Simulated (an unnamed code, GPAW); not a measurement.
# Geometry or basis: what sets the conductance of bicyclo[2.2.2]octane-1,4-dithiol between two Au chains, part 2 of 4

How well does bicyclo[2.2.2]octane-1,4-dithiol between two Au chains conduct once its atoms have relaxed, and how much do cheaper levels lose?

GPAW 26.7.0 and the unnamed code; unnamed-code plane waves; relaxation of the junction with the lead ends held; PAW set soft_1 (the session's first sound run).

So far. Step 2 (Relaxation): The relaxation lowered the energy of the cell by 1.39 eV.

## (3) Plane waves, PBE

A plane-wave run comes first: its basis does not favour the atoms, so it serves as the reference for the orbital bases.

This step: unnamed-code plane waves; Landauer transmission by layers, zero bias; PAW set soft_1 (unnamed code).

Contents of input.yaml:

```yaml
crystal:
  lattice:
    - [11.3858505943, 0.0, 0.0]
    - [0.0, 12.1832898042, 0.0]
    - [0.0, 0.0, 37.3823468769]
  atoms:
    - { symbol: Au, position: [0.5, 0.5, 0.0347757728] }
    - { symbol: Au, position: [0.5, 0.5, 0.1043273183] }
    - { symbol: Au, position: [0.5, 0.5, 0.1738788638] }
    - { symbol: Au, position: [0.5, 0.5, 0.2434304093] }
    - { symbol: Au, position: [0.5159352794, 0.5847710828, 0.3076238153] }
    - { symbol: Au, position: [0.4607286917, 0.51890267, 0.3717808698] }
    - { symbol: S, position: [0.3699261841, 0.5393545077, 0.4251395398] }
    - { symbol: H, position: [0.6291990671, 0.557496624, 0.4472873246] }
    - { symbol: H, position: [0.5579381901, 0.6824937788, 0.4574924871] }
    - { symbol: H, position: [0.5325919097, 0.3773305248, 0.4619400486] }
    - { symbol: C, position: [0.5711960855, 0.5978500797, 0.4667366216] }
    - { symbol: C, position: [0.4530647904, 0.5377356805, 0.4679664981] }
    - { symbol: C, position: [0.4731580245, 0.4190149946, 0.4806722328] }
    - { symbol: H, position: [0.3897023543, 0.373848375, 0.4803191153] }
    - { symbol: H, position: [0.355165546, 0.6809048839, 0.4855598839] }
    - { symbol: C, position: [0.3713732011, 0.5968423538, 0.4949265186] }
    - { symbol: H, position: [0.2858758798, 0.555079953, 0.4956675075] }
    - { symbol: H, position: [0.7133067154, 0.5553273537, 0.5041899683] }
    - { symbol: C, position: [0.6277759989, 0.5970295053, 0.5048831406] }
    - { symbol: H, position: [0.6438831109, 0.6812460526, 0.5141187607] }
    - { symbol: H, position: [0.6097119969, 0.3742458543, 0.5198289068] }
    - { symbol: C, position: [0.5262024622, 0.4193139116, 0.5194086142] }
    - { symbol: C, position: [0.5461483612, 0.5382219428, 0.5319250804] }
    - { symbol: C, position: [0.4279164982, 0.5982411006, 0.5330608721] }
    - { symbol: H, position: [0.4668103082, 0.3778369674, 0.5382013694] }
    - { symbol: H, position: [0.4410965998, 0.6830032035, 0.5421974392] }
    - { symbol: H, position: [0.3700039308, 0.5580710155, 0.5525758865] }
    - { symbol: S, position: [0.6293299683, 0.5410262365, 0.5747326685] }
    - { symbol: Au, position: [0.5401221661, 0.5194697989, 0.6282883758] }
    - { symbol: Au, position: [0.4824265136, 0.5839114026, 0.6923524957] }
    - { symbol: Au, position: [0.5, 0.5, 0.7565695907] }
    - { symbol: Au, position: [0.5, 0.5, 0.8261211362] }
    - { symbol: Au, position: [0.5, 0.5, 0.8956726817] }
    - { symbol: Au, position: [0.5, 0.5, 0.9652242272] }
kpoints:
  mp_grid: { grid: [1, 1, 2] }
hamiltonian:
  xc: pbe
  pseudopotentials: { kind: paw, paw: { folder: soft_1 } }
scf:
  occupations: { method: fermi_dirac, width: 0.1 }
output:
  transmission:
    leads: [[0, 1]]
    e_range: [-2, 2]
    de: 0.025
    kmesh: [1, 1]
    reduced_basis: true
  write_potential: true
  write_density: true
  volumetric_format: npy
```

The run is started by

```sh
dft run input.yaml --threads 4 --pin off --max-ram 8192MiB --backend cpu --events-out ev --progress --plain --runs-dir out
```

Numbers of over 12 decimals in the logs are rounded to 6 here.

The log of the run:

```text
[...]
Crystal: 34 atoms, lattice volume = 5185.571 Å³
Basis set: ecut = 420 eV, 101343 PW (Γ)
Bands: 176, of which v1, the nominal top of the filled ones, is band 142 counted from 1 (141 counted from 0)
Symmetry: 1 space group operations
[...]
k-points: 2
[...]
SCF iter   1: F=—  HF=-161815.616019 eV  |F-HF|=—  |Δ(HF+E_count)|=         —  Δρ=2.60e-2  dr2=4.85e1  ethr=3.10e-3  ⟨swp⟩=8.0  Hψ=1524  notcnv=0  defer=27
[...]
SCF iter  15: F=-161802.080029 eV  HF=-161802.080029 eV  |F-HF|=2.68e-7  |Δ(HF+E_count)|=   8.59e-7  Δρ=9.45e-7  dr2=7.39e-8  ethr=3.52e-11  ⟨swp⟩=23.0  Hψ=2290  notcnv=0
SCF 1 converged in 15 iterations: F = -161802.080029 eV  dr2 = 7.39e-8
[...]
transmission: 6 of 57 steps passed
transmission: 12 of 57 steps passed
[...]
transmission: 57 of 57 steps passed
WARN: The output density's exchange-correlation potential varies sharply where the density is thin. Do not read a vacuum level from v_tot or v_xc, or from such a field of the output density. On a cell that repeats whose density bears no net charge and no dipole along the vacuum's axis use v_es (v_loc + v_h of the components); under efield.dipole_correction with no amplitude use v_es + v_field, which holds any externa [...]
SCF converged after 15 iterations
Free energy (F): -161802.080029 eV
[...]
Internal energy: -161801.560963 eV  (E = F + TS)
E sigma→0 (E₀):  -161801.820496 eV
Entropy (-TS):   -0.519066 eV (-15.267 meV/atom)
Fermi energy:    -4.748507 eV
[...]
--- Band table (eV) ---
  k-point 0: bands = [... 138 lower, -5.0284, -4.9800, -4.9522, -4.8530, -4.7795, -4.3589, -3.5519, -2.6103, ... 30 higher]
  k-point 1: bands = [... 138 lower, -4.9826, -4.9706, -4.9672, -4.9251, -4.7498, -4.3545, -3.5517, -2.6205, ... 30 higher]
--- Transmission ---
  basis      : 1215 plane waves across, 57 finite elements along
  points     : 1, standing for a mesh of 1 x 1
  filling    : by the input's occupations and mesh, since the crystals that have channels conduct as metals do. If one of these is a semiconductor, that mesh has misplaced its level
  energies   : 161 from -2.000000 to 2.000000 eV about the Fermi level, 0.025000 eV apart; the leads are filled to 0.000000 eV, and channels, transmission and decay are at 0.000000 eV
  crystal 0  : Au1, at the sites [0, 1], period 2.6000 Å, over 20.80 Å; its Hamiltonian steps by up to 42.2 meV: too much for a lead, lay more layers or, if its atoms are ordered, name the step of that order
    offset         : up to 0.0000 Å between an atom of the period and one for which it stands
    filled         : 93.9 meV over the level at which it is neutral
    channels       : 1.000000e0 a spin
    conductance    : 5.7538e13 S/m² at 300 K; may be off by some 0.0 % by where its bands' edges are placed, 68.4 % from the distance to neutral
  junction   : crystal 0 to crystal 0, 0.70 to 35.48 Å
    transmission   : 2.938598e-2 a spin
    conductance    : 4.9701e12 S/m² at 300 K (5.0401e12 on every other energy)
    error estimate : 1.4 % from the energy spacing and 0.0 % from band edges of the leads and from resonances (wavevectors taken as independent; lower de), 230.2 % from the steps of its leads' Hamiltonians or their offsets (lay more layers), 513.5 % from the distance to neutral
    resistance     : 1.8382e-1 Ω µm² beyond half of each lead's own
```

Elapsed: 3.1 h, on 4 threads of Intel Xeon 6975P-C (Granite Rapids), shared host; peak memory 5.7 GiB; 9.5 h of CPU time.

Reading the cycles: dr2 is the Hartree energy of the density residual (eV), the measure of convergence; HF is the Harris–Foulkes estimate of the energy, which meets the free energy F at convergence.

Numbers from this step:

| Quantity | Value |
| --- | --- |
| free energy | -161802.0800 eV |
| lead level | 0 eV from the Fermi level |
| transmission per spin nearest the Fermi level | 0.02939 |
| open channels per spin nearest the Fermi level | 1 |
| step of the lead's potential | 42.2 meV |
| offset of the lead | 0 Å |
| distance of the level from neutral, unsigned | 93.9 meV |
| junction conductance per cell | 0.08898 G₀ |

One spin. Table of transmission, zone mean by energy, zero at the Fermi level:

```
energy (eV)  transmission, zone mean
     -2.000                     1.05
     -1.825                    1.000
     -1.800                    0.844
     -1.600                   0.0234
     -1.450                    0.680
     -1.400                    0.312
     -1.300                    0.541
     -1.200                    0.311
     -1.125                    0.534
     -1.000                    0.113
     -0.800                   0.0881
     -0.600                   0.0105
     -0.400                   0.0320
     -0.200                    0.842
     -0.175                    0.847
      0.000                   0.0294
      0.200                   1.3e-5
      0.400                   1.2e-4
      0.600                   6.6e-5
      0.800                   2.4e-5
      1.000                   4.5e-6
      1.200                   2.4e-7
      1.400                   9.8e-6
      1.600                   3.7e-5
      1.800                   9.4e-5
      2.000                   2.1e-4
```

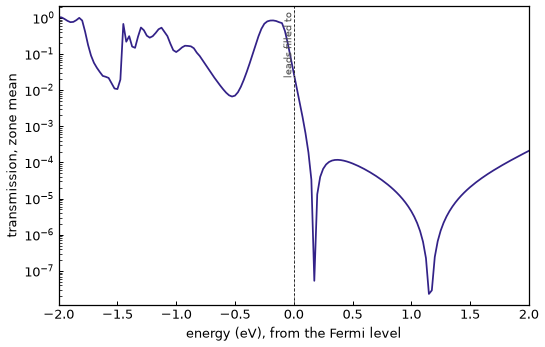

Transmission, zone mean against energy.

One spin. The open channels, zone mean, lead by energy, zero at the Fermi level:

```
energy (eV)  open channels, zone mean, lead
    -2.0000                               3
    -1.7500                               3
    -1.5000                               3
    -1.2500                               5
    -1.0000                               6
    -0.7500                               4
    -0.5000                               4
    -0.2500                               4
     0.0000                               1
     0.2500                               1
     0.5000                               1
     0.7500                               1
     1.0000                               1
     1.2500                               1
     1.5000                               1
     1.7500                               1
     2.0000                               1
```

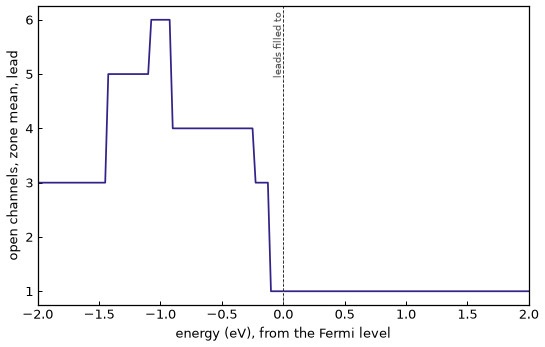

Open channels, zone mean, lead, plotted against energy.

Crystal 0, spin -, k parallel (0, 0); distinct values, listed up to 1.5 1/Å. Table of Im kz of the slowest decaying states by energy, zero at the Fermi level:

```
energy (eV)  decay 1 (Å⁻¹)  decay 2 (Å⁻¹)  decay 3 (Å⁻¹)  decay 4 (Å⁻¹)
    -2.0000          0.627          0.717           1.43           1.43
    -1.7500          0.538          0.554           1.40           1.41
    -1.5000          0.247          0.247          0.426           1.38
    -1.2500          0.265           1.36           1.36           1.39
    -1.0000           1.33           1.34           1.37           1.44
    -0.7500          0.387          0.387           1.31           1.31
    -0.5000          0.582           1.29           1.29           1.32
    -0.2500          0.700           1.26           1.27           1.29
     0.0000          0.119          0.120          0.246          0.785
     0.2500          0.209          0.209          0.355          0.851
     0.5000          0.262          0.262          0.435          0.904
     0.7500          0.299          0.299          0.497          0.948
     1.0000          0.326          0.326          0.547          0.985
     1.2500          0.345          0.345          0.590           1.02
     1.5000          0.358          0.358          0.625           1.04
     1.7500          0.366          0.366          0.656           1.05
     2.0000          0.369          0.369          0.682           1.03
```

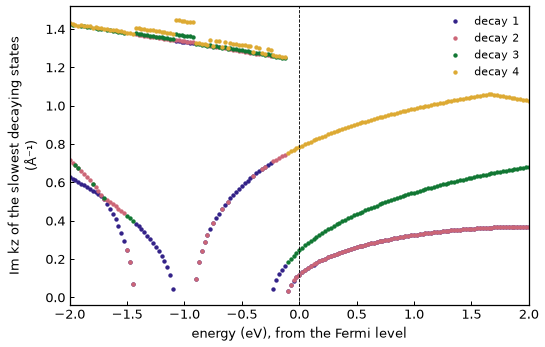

Im kz of the slowest decaying states against energy.

Crystal 0, spin -, k parallel (0, 0). Table of Re kz of states that move upwards by energy, zero at the Fermi level:

```
energy (eV)  channel 1 (Å⁻¹)  channel 2 (Å⁻¹)  channel 3 (Å⁻¹)  channel 4 (Å⁻¹)  channel 5 (Å⁻¹)  channel 6 (Å⁻¹)
     -2.000           -0.695           -0.695            0.643                -                -                -
     -1.500           -0.541           -0.541            0.716                -                -                -
     -1.000           -0.399           -0.398            0.209            0.804            0.890            0.890
     -0.500           -0.245           -0.244            0.517            0.954                -                -
      0.000            0.671                -                -                -                -                -
      0.500            0.763                -                -                -                -                -
      1.000            0.828                -                -                -                -                -
      1.500            0.883                -                -                -                -                -
      2.000            0.931                -                -                -                -                -
```

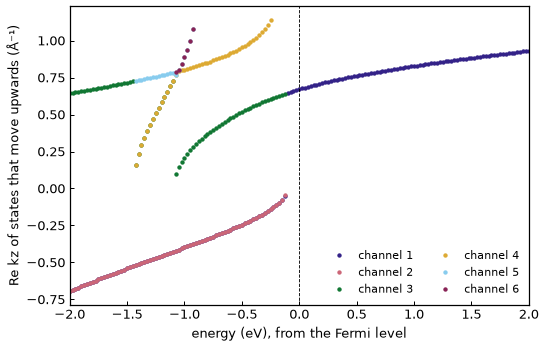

Re kz of states that move upwards against energy.

The electrostatic potential energy of an electron (with the applied field's), less the Fermi level, planar mean oscillates, so the rows of the table below give means over windows of 2.54 Å about each position, cut where the curve ends. Its first 14 maxima inside the range that stand out by 2 % of the span (Å: eV): 2.5: 6.14, 5.2: 6.10, 7.8: 6.04, 10.3: 5.83, 12.7: 5.67, 15.0: 5.43, 16.6: 4.84, 19.1: 3.68, 20.8: 4.84, 22.4: 5.44, 24.7: 5.67, 27.1: 5.83, 29.6: 6.04, 32.1: 6.10. Its first 14 minima: 1.3: 5.23, 3.9: 5.20, 6.6: 5.18, 9.1: 5.04, 11.5: 4.91, 13.9: 4.72, 16.1: 4.76, 17.8: 3.59, 19.6: 3.58, 21.2: 4.76, 23.5: 4.72, 25.9: 4.91, 28.3: 5.04, 30.8: 5.18.

Electrostatic potential energy of an electron (with the applied field's), less the Fermi level, planar mean against z; means over each step:

```
z (Å)  electrostatic potential energy of an electron (with the applied field's), less the Fermi level, planar mean (eV)
 1.27                                                                                                              5.68
 3.81                                                                                                              5.66
 6.35                                                                                                              5.62
 8.89                                                                                                              5.51
11.43                                                                                                              5.35
13.97                                                                                                              5.14
16.51                                                                                                              4.52
19.05                                                                                                              3.68
21.59                                                                                                              4.96
24.13                                                                                                              5.18
26.67                                                                                                              5.36
29.21                                                                                                              5.57
31.75                                                                                                              5.65
34.29                                                                                                              5.68
36.83                                                                                                              5.55
```

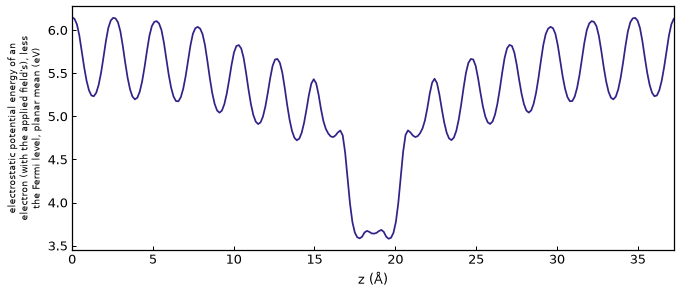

Electrostatic potential energy of an electron (with the applied field's), less the Fermi level, planar mean, plotted against z.

The valence density, planar mean oscillates, so the rows of the table below give means over windows of 2.54 Å about each position, cut where the curve ends. Its maxima inside the range that stand out by 2 % of the span (Å: e/Å³): 1.3: 0.124, 3.9: 0.124, 6.4: 0.123, 9.1: 0.124, 11.5: 0.125, 13.9: 0.125, 17.9: 0.0888, 19.4: 0.0886, 23.5: 0.125, 25.9: 0.125, 28.3: 0.124, 31.0: 0.123, 33.5: 0.124, 36.0: 0.124. Its minima: 2.5: 0.00902, 5.2: 0.00883, 7.8: 0.00895, 10.3: 0.0114, 12.7: 0.0115, 15.0: 0.0183, 18.7: 0.0837, 22.4: 0.0181, 24.7: 0.0115, 27.1: 0.0114, 29.6: 0.00894, 32.1: 0.00883, 34.8: 0.00902.

The valence density, planar mean by z; means over each step:

```
z (Å)  valence density, planar mean (e/Å³)
 1.27                               0.0537
 3.81                               0.0537
 6.35                               0.0538
 8.89                               0.0539
11.43                               0.0547
13.97                               0.0560
16.51                               0.0462
19.05                               0.0840
21.59                               0.0309
24.13                               0.0571
26.67                               0.0582
29.21                               0.0520
31.75                               0.0522
34.29                               0.0524
36.83                               0.0706
```

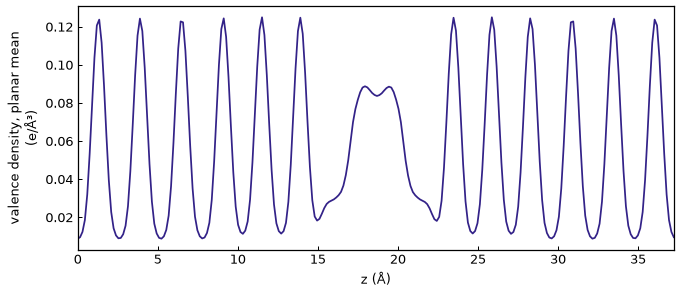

Valence density, planar mean against z.

The largest of the program's own error estimates on the conductance is 514 %. T at the Fermi level is 0.0294; the potential still steps by 42.2 meV from one lead period to the next, more than the program accepts for a lead, so the cell is too short for a firm reference, and the program's own error estimates apply.

(Part 2 of 4 ends here.)

[Logs are printed without paths, hosts, clocks, repeated set-up lines and the standing remarks that a program may print on its own settings, such as how far it seeks lower states.]

[Hosts, paths, dates, database ids (printed as entryN), source tags and the programs' standing remarks are cut or masked in the printed files.]
